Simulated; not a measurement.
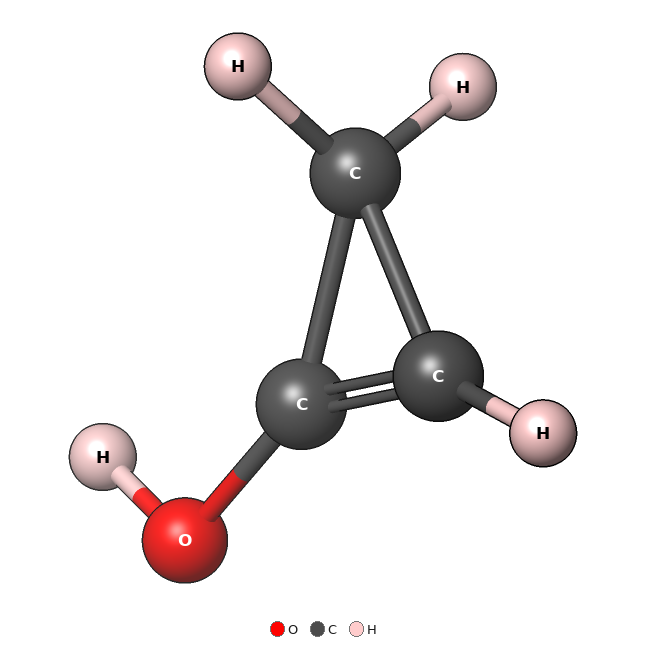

The picture shows the input geometry.

Input:

```yaml
crystal:
  periodic: [false, false, false]
  atoms:
    - {symbol: O, position_ang: [-0.855679, 1.422856, -0.797612]}
    - {symbol: C, position_ang: [-0.179225, 0.529632, -0.085979]}
    - {symbol: C, position_ang: [0.532412, 0.264586, 0.950860]}
    - {symbol: C, position_ang: [0.238600, -0.882740, -0.014066]}
    - {symbol: H, position_ang: [-1.220178, 0.985802, -1.573383]}
    - {symbol: H, position_ang: [1.028519, 0.529248, 1.865672]}
    - {symbol: H, position_ang: [1.031715, -1.252983, -0.669624]}
    - {symbol: H, position_ang: [-0.483863, -1.653601, 0.268230]}
basis:
  gaussian: {orbitals: "6-31G*"}
hamiltonian: {xc: {name: PBE}, dispersion: d3bjatm}
md: {timestep: 2 fs, n_steps: 30, ensemble: nve, temperature: 700, initial_velocities: maxwell_boltzmann, seed: 847}
```

Command:

```sh
dft run in.yaml --threads 2 --pin off --events-out ev --progress --plain --max-ram 4352MiB
```

Output (its end):

```
mean field -5213.54098160 eV, -191.5940972086 hartree, gradient 9.1e-6 eV, S^2 0.000000; 1 other end points of the search recorded, 0 dependent functions left out
the calculation of the forces begins
reference -5213.54100192 eV, -191.5940979557 hartree; 15, 15 occupied and 53, 53 virtual orbitals, 804 factors
md step    30: t =    60.00 fs  T =   369.4 K  F+E_penalty+E_count = -5213.66037159 eV  E_kin = 0.286499 eV  conserved = -5213.37387257 eV  (48 SCF iters, 3 dispersion substeps)
Total energy: -5213.66039192 eV, -191.5984854571 hartree
Atom 0 at    -0.876745     1.474769    -0.780480 Å, force    -0.113366    -0.284423    -0.144663 eV/Å
Atom 1 at    -0.153140     0.521653    -0.173907 Å, force     0.714791     0.025740     2.086983 eV/Å
Atom 2 at     0.529760     0.243436     0.928242 Å, force    -0.235031     1.137832    -0.799624 eV/Å
Atom 3 at     0.259010    -0.894498     0.035263 Å, force     0.133720    -3.209558    -0.592062 eV/Å
Atom 4 at    -1.331250     0.998718    -1.494026 Å, force    -0.333304     0.117359    -0.604634 eV/Å
Atom 5 at     0.813471     0.426313     1.942225 Å, force     0.360481     0.356798     0.492611 eV/Å
Atom 6 at     1.072667    -1.409089    -0.603583 Å, force    -0.694946     0.756102     0.580498 eV/Å
Atom 7 at    -0.386756    -1.744251     0.503791 Å, force     0.167657     1.100151    -1.019109 eV/Å
Dipole moment:    -0.189396    -0.100870    -0.167238 e Å
```

Self-consistency was reached.

Timing: the run behind this (8 atoms in its input) took 22 s of wall time on 2 threads of Arm Neoverse V2. The host was shared, and the program was a development build.
